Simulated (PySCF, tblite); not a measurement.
# C3H6BN2O3 radical: geometry, infrared bands and EPR parameters

Aim: predict the infrared bands and EPR parameters of C3H6BN2O3 radical (`COB(O)C1=N[CH]NO1`).

Computed with tblite 0.8.0 and PySCF 2.14.0, with density-fitted response routines of our own, on a single molecule in the gas phase. Atoms count from 0, in the outputs and in this text.

## Step 1: The starting structure

15 atoms, charge 0, multiplicity 2; geometry from: force field or distance geometry start.

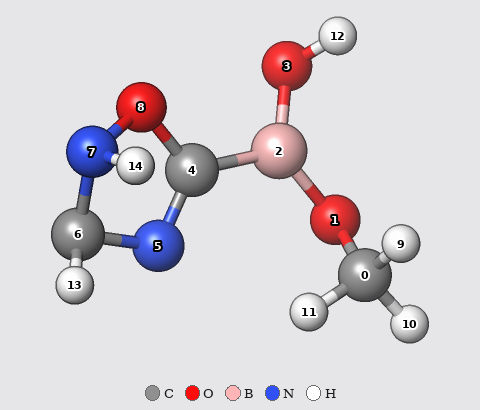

The starting geometry (carbon grey, oxygen red, boron pink, nitrogen blue, hydrogen white), atoms numbered.

## Step 2: Geometry optimisation with GFN2-xTB

The job: settings as JSON, then the geometry in Å.

```
{"job": {"kind": "relax", "xc": "GFN2-xTB", "basis": "xTB"}, "charge": 0, "multiplicity": 2}
C     -2.068200     1.020500     0.000500
O     -1.933500    -0.115000    -0.782800
B     -0.822300    -0.974900    -0.323800
O     -1.036000    -2.407300    -0.421100
C      0.664700    -0.494600    -0.287900
N      1.059100     0.628700    -0.766200
C      2.504800     0.669600    -0.533900
N      2.695400    -0.312400     0.554100
O      1.714200    -1.237100     0.242700
H     -2.225500     0.830500     1.077700
H     -2.951900     1.610800    -0.358800
H     -1.171900     1.670400    -0.141400
H     -1.554700    -2.698500     0.388900
H      2.764100     1.656500    -0.111000
H      2.357100     0.160900     1.441000
```

Started as:

```console
> OMP_NUM_THREADS=1 python probes_run.py task.json out
```

This one command runs all jobs of the session in turn.

What it wrote:

```text
step      E/eV     max force
  0    -779.31340    4.655
  1    -780.24580    3.111
  2    -780.73272    2.302
  3    -780.97283    1.253
  4    -781.30259    1.441
  5    -781.41591    1.252
  6    -781.64794    1.447
  7    -781.74034    1.004
  8    -781.83098    0.793
  9    -781.87240    0.604
 10    -781.90316    0.648
 11    -781.93049    0.463
 12    -781.95600    0.374
 13    -781.98352    0.478
 14    -782.01081    0.514
 15    -782.04403    0.439
 16    -782.06977    0.416
 17    -782.08967    0.403
 18    -782.10827    0.446
 19    -782.13264    0.514
 20    -782.15467    0.455
 21    -782.17061    0.691
 22    -782.18723    0.289
 23    -782.20385    0.300
 24    -782.21825    0.414
 25    -782.23292    0.363
 26    -782.24261    0.299
 27    -782.24915    0.284
 28    -782.25408    0.231
 29    -782.25870    0.174
 30    -782.26303    0.171
 31    -782.26650    0.126
 32    -782.26882    0.114
 33    -782.27050    0.094
 34    -782.27220    0.107
 35    -782.27429    0.140
 36    -782.27607    0.114
 37    -782.27786    0.112
 38    -782.28037    0.167
 39    -782.28385    0.189
 40    -782.28790    0.181
 41    -782.29185    0.152
 42    -782.29547    0.136
 43    -782.29884    0.123
 44    -782.30168    0.089
 45    -782.30354    0.118
 46    -782.30477    0.106
 47    -782.30610    0.207
 48    -782.30788    0.172
 49    -782.31177    0.117
 50    -782.31351    0.112
 51    -782.31586    0.122
 52    -782.31791    0.104
 53    -782.32008    0.104
 54    -782.32189    0.127
 55    -782.32368    0.103
 56    -782.32582    0.132
 57    -782.32847    0.133
 58    -782.33099    0.163
 59    -782.33222    0.144
 60    -782.33450    0.124
 61    -782.33661    0.108
 62    -782.33880    0.110
 63    -782.34115    0.145
 64    -782.34286    0.157
 65    -782.34412    0.122
 66    -782.34546    0.126
 67    -782.34655    0.081
 68    -782.34764    0.084
 69    -782.34801    0.068
 70    -782.34855    0.054
 71    -782.34883    0.043
 72    -782.34906    0.039
 73    -782.34931    0.044
 74    -782.34968    0.058
 75    -782.35014    0.061
 76    -782.35066    0.065
 77    -782.35119    0.061
 78    -782.35170    0.071
 79    -782.35209    0.066
 80    -782.35237    0.037
 81    -782.35256    0.034
 82    -782.35271    0.039
 83    -782.35291    0.054
 84    -782.35321    0.054
 85    -782.35349    0.033
 86    -782.35369    0.037
 87    -782.35383    0.031
 88    -782.35396    0.042
 89    -782.35409    0.036
 90    -782.35421    0.024
 91    -782.35428    0.022
 92    -782.35433    0.021
 93    -782.35439    0.017
 94    -782.35444    0.016
 95    -782.35448    0.014
 96    -782.35451    0.013
 97    -782.35453    0.012
 98    -782.35455    0.010
 99    -782.35458    0.013
100    -782.35462    0.015
101    -782.35465    0.012
102    -782.35466    0.010
```

Step by step: (not every step is listed)

```tsv
step	energy from step 0 (eV)	largest force (eV/Å)
0	0.0000	4.6553
1	-0.9324	3.1113
2	-1.4193	2.3025
3	-1.6594	1.2533
4	-1.9892	1.4412
5	-2.1025	1.2521
6	-2.3345	1.4471
7	-2.4269	1.0035
8	-2.5176	0.7932
16	-2.7564	0.4163
24	-2.9049	0.4139
32	-2.9554	0.1139
40	-2.9745	0.1815
48	-2.9945	0.1721
56	-3.0124	0.1319
64	-3.0295	0.1574
72	-3.0357	0.0389
80	-3.0390	0.0371
88	-3.0406	0.0423
96	-3.0411	0.0135
97	-3.0411	0.0121
98	-3.0412	0.0103
99	-3.0412	0.0127
100	-3.0412	0.0146
101	-3.0412	0.0116
102	-3.0413	0.0095
```

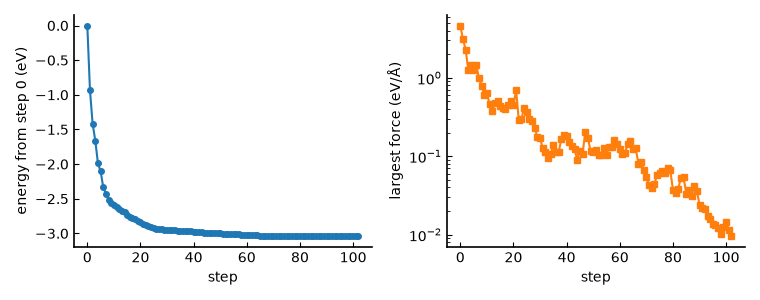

Energy and largest force along the relaxation.

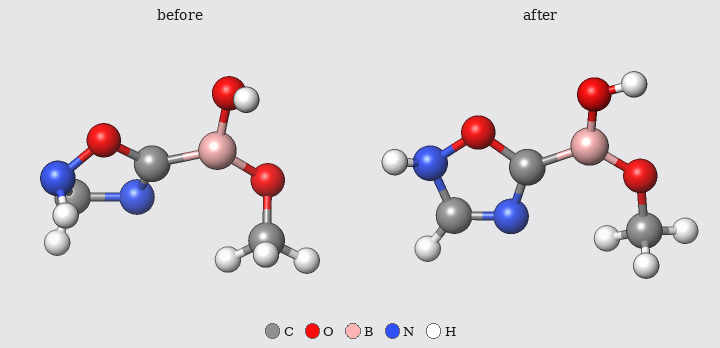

The geometry before (left) and after (right).

Close pairs (by a distance rule), those that changed most:

```tsv
bond	before (Å)	after (Å)	change (Å)
N5–C6	1.465	1.302	-0.162
O1–B2	1.478	1.360	-0.118
B2–O3	1.452	1.359	-0.093
C6–N7	1.478	1.392	-0.086
O3–H12	1.005	0.958	-0.047
C4–N5	1.283	1.330	+0.047
N7–H14	1.061	1.016	-0.045
C6–H13	1.105	1.069	-0.036
```

The end geometry stands in the next job.

## Step 3: Vibrational analysis with GFN2-xTB

The job: settings as JSON, then the geometry in Å.

```
{"job": {"kind": "ir", "xc": "GFN2-xTB", "basis": "xTB"}, "charge": 0, "multiplicity": 2}
C     -2.148533     1.045979    -0.233636
O     -2.019097    -0.355160    -0.190564
B     -0.851739    -1.040558    -0.063491
O     -0.927996    -2.395935    -0.011117
C      0.552072    -0.396344     0.017534
N      0.890416     0.889725     0.023132
C      2.187282     0.963004     0.118126
N      2.777692    -0.296954     0.102712
O      1.694302    -1.197805     0.103922
H     -2.364608     1.421793     0.770020
H     -2.988625     1.279278    -0.890499
H     -1.238172     1.521056    -0.598671
H     -1.827186    -2.719403    -0.076459
H      2.766883     1.860438     0.137572
H      3.492895    -0.571124     0.769507
```

What it wrote:

```text
mode    cm-1     km/mol
  1     -41.5      0.07
  2      56.0      2.38
  3     129.6      9.41
  4     136.5      4.71
  5     175.2      3.18
  6     219.8      8.90
  7     345.1      4.36
  8     384.4     42.01
  9     446.3      2.63
 10     495.5     20.25
 11     552.0     22.58
 12     587.3    205.44
 13     599.9    137.21
 14     644.9     86.93
 15     660.7     75.69
 16     851.2     53.82
 17     876.5     49.27
 18     903.2    112.33
 19     996.9     10.74
 20    1031.8    157.58
 21    1058.3     66.63
 22    1096.4      9.07
 23    1129.9     82.03
 24    1133.8     28.92
 25    1160.5     25.88
 26    1209.6    105.91
 27    1255.3    460.13
 28    1267.4    177.82
 29    1371.5    234.21
 30    1411.2     27.24
 31    1460.1     95.04
 32    1464.3     79.08
 33    1477.2      6.91
 34    2948.5     35.31
 35    2976.1     34.68
 36    2996.1     12.81
 37    3196.9      1.86
 38    3294.3      5.82
 39    3621.4     29.07
```

The strongest bands and the atoms that carry them (share of the mass-weighted mode):

```tsv
cm⁻¹	km/mol	atoms
587	205.4	H12 72 %, O3 11 %
600	137.2	C4 25 %, H14 21 %, B2 12 %, N7 11 %
903	112.3	H12 37 %, B2 12 %, O8 11 %
1032	157.6	C4 27 %, H12 23 %
1210	105.9	H14 37 %, N7 28 %, C6 15 %
1255	460.1	B2 51 %, O3 15 %, N5 11 %
1267	177.8	B2 34 %, O1 19 %, N5 15 %, C4 14 %
1372	234.2	C4 43 %, N5 21 %, C6 15 %, B2 11 %
```

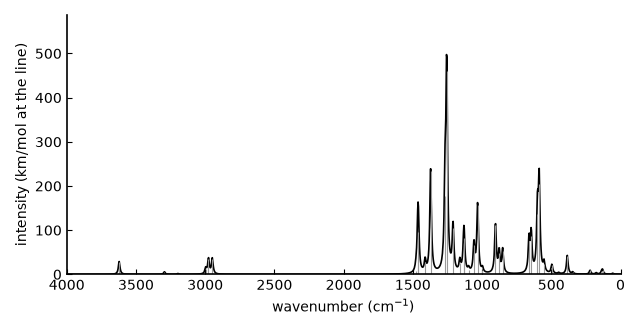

The infrared spectrum from these modes, unscaled. Lines are broadened to a width of 14 cm⁻¹ (Lorentzian).

## Step 4: g tensor and hyperfine couplings: B3LYP/pcH-1

The job, as its differences from that of step 3:

```diff
@@ -1,2 +1,2 @@
-{"job": {"kind": "ir", "xc": "GFN2-xTB", "basis": "xTB"}, "charge": 0, "multiplicity": 2}
+{"job": {"kind": "epr", "basis": "pcH-1"}, "charge": 0, "multiplicity": 2}
 C     -2.148533     1.045979    -0.233636
```

Level: UKS B3LYP, pcH-1 on B C H N O, non-relativistic, mean-field spin-orbit, GIAO.

What it wrote:

```text
UKS, coarse grid
  cycle   1  E = -477.77856137  |g| = 7.57e-01
  cycle   2  E = -477.36414817  |g| = 1.29e+00
  cycle   3  E = -477.98254463  |g| = 1.46e-01
  cycle   4  E = -477.98765821  |g| = 1.02e-01
  cycle   5  E = -477.99209523  |g| = 1.92e-02
  cycle   6  E = -477.99231104  |g| = 7.43e-03
  cycle   7  E = -477.99235418  |g| = 4.55e-03
  cycle   8  E = -477.99237231  |g| = 2.54e-03
  cycle   9  E = -477.99237802  |g| = 7.29e-04
UKS, final grid
  cycle   1  E = -477.99234074  |g| = 1.18e-03
  cycle   2  E = -477.99233938  |g| = 2.24e-03
  cycle   3  E = -477.99234131  |g| = 1.90e-04
  cycle   4  E = -477.99234133  |g| = 5.16e-05
  cycle   5  E = -477.99234134  |g| = 4.20e-05
  cycle   6  E = -477.99234134  |g| = 6.55e-06
E = -477.99234134 Eh   <S^2> = 0.7619 (exact 0.7500)
g shifts (ppm)      1          2          3
  rmc          -219       -219       -219
  gc             -8         29         32
  oz_so        -108       1682       2570
  total        -335       1492       2383
hyperfine (MHz)  atom isotope    a_iso     a_fc   dipolar eigenvalues
    0   13C      -0.57      -0.57     -0.43     -0.24      0.67
    1   17O      -2.98      -2.98     -8.85      4.27      4.59
    2   11B     -16.34     -16.34     -5.14     -0.92      6.05
    3   17O      -0.75      -0.75     -7.66      3.34      4.32
    4   13C      36.08      36.08    -40.82    -38.56     79.38
    5   14N      -8.04      -8.04     -9.28      4.37      4.91
    6   13C      31.03      31.03    -31.21    -28.60     59.81
    7   14N      29.53      29.53     -9.95     -9.47     19.41
    8   17O     -29.49     -29.49    -72.12     35.24     36.87
    9    1H       0.98       0.98     -1.23     -0.88      2.11
   10    1H       0.23       0.23     -0.90     -0.74      1.64
   11    1H       0.40       0.40     -1.82     -1.52      3.34
   12    1H      -2.83      -2.83     -2.69     -1.85      4.54
   13    1H     -27.66     -27.66    -15.12     -1.08     16.20
   14    1H      65.20      65.20    -10.41     -6.08     16.49
```

Run time: 80 s. Hardware: 1 thread of Arm Neoverse V2, shared host; peak memory 0.97 GiB.

Principal g values 2.00198, 2.00381, 2.00470; g(iso) = 2.00350, against 2.00232 for a free electron.

Hyperfine couplings; where a row names several nuclei, a(iso) is their mean (it holds for fast rotation or exchange) and the dipolar term the largest among them:

```tsv
nuclei	isotope	a(iso) (MHz)	a(iso) (G, at g = 2.0023)	largest dipolar term (MHz)
H14	1H	65.2	23.3	16.5
C4	13C	36.1	12.9	79.4
C6	13C	31.0	11.1	59.8
N7	14N	29.5	10.5	19.4
O8	17O	-29.5	-10.5	-72.1
H13	1H	-27.7	-9.9	16.2
B2	11B	-16.3	-5.8	6.1
N5	14N	-8.0	-2.9	-9.3
O1	17O	-3.0	-1.1	-8.9
H12	1H	-2.8	-1.0	4.5
O3	17O	-0.7	-0.3	-7.7
C0	13C	-0.6	-0.2	0.7
H9, H10, H11	1H	0.5	0.2	3.3
```

Mulliken spin populations:

C0 0.00; O1 0.02; B2 0.03; O3 0.02; C4 0.45; N5 -0.14; C6 0.33; N7 0.14; O8 0.14; H9 0.00; H10 0.00; H11 0.00; H12 0.00; H13 -0.02; H14 0.02

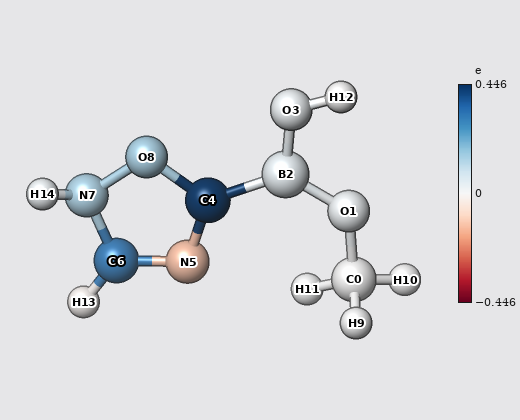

Mulliken spin populations, as colours on the atoms.

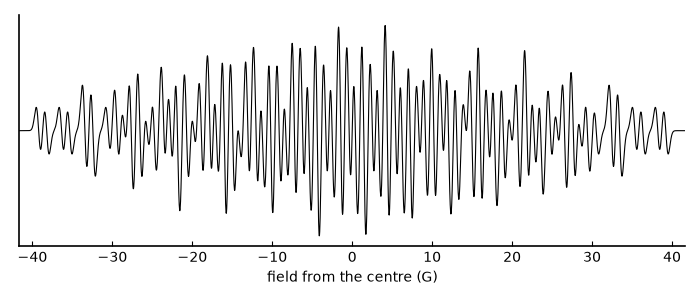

First-order isotropic spectrum (first derivative, main isotopes with spin only, couplings over 0.8 MHz, Gaussian width 0.3 G; couplings of the frozen geometry, rotation of groups not averaged beyond the rows shown).

The fields below are evaluated on a grid from the run's orbitals.

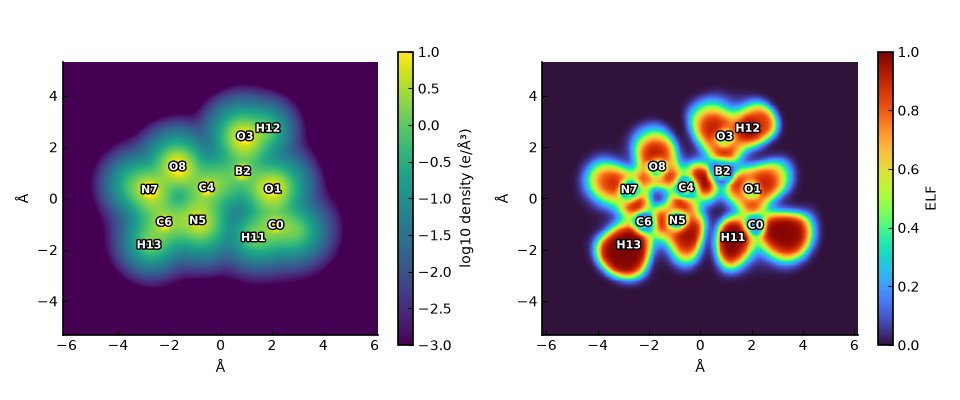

Density (left) and ELF (right) in a plane through or near 12 of the atoms.

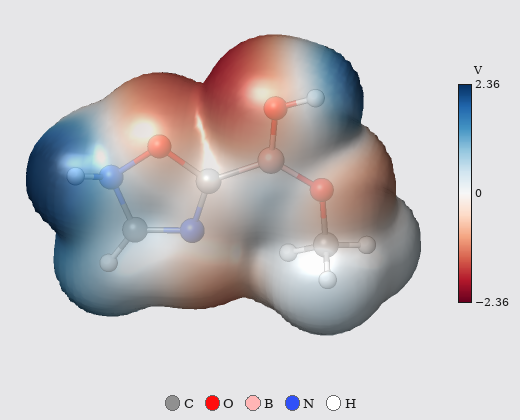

Electrostatic potential on the surface of density 0.002 e/bohr³; red is low, blue high. It runs from -1.72 V near O3 to 2.36 V near H14.

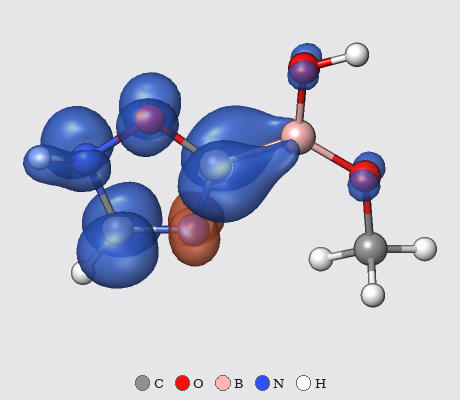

Spin density at ±0.03 e/Å³ (alpha excess blue, beta excess red).

## Step 5: Outcome

```
                                                                  quantity                  value
                                 strongest single infrared mode (GFN2-xTB)  1255 cm⁻¹, 460 km/mol
                                              zero-point energy (GFN2-xTB)          65.2 kcal/mol
                                                            g(iso) (B3LYP)                2.00350
                                                                      ⟨S²⟩     0.762 (exact 0.75)
                                        largest a(iso) (averaged by class)    1H on H14, 65.2 MHz
potential on the surface of density 0.002 e/bohr³, 1st and 99th percentile     -1.72 V and 2.36 V
```

What this shows: The optimisation took 102 steps and gained 3.041 eV; among the close pairs (by a distance rule), N5–C6 changed most, from 1.465 to 1.302 Å. The lowest mode is imaginary (42i cm⁻¹), so the xTB geometry is not a minimum: the zero-point energy counts the real modes alone, and all values at this geometry belong to a saddle point. The strongest single mode, at 1255 cm⁻¹, moves mainly B2. GFN2-xTB is a fitted tight-binding method: band positions and strengths are rough. Its intensities can rank the bands wrongly. The largest spin populations lie on C4 (0.45 e), C6 (0.33 e). The isotropic g lies 1.2 ppt above the free-electron value.
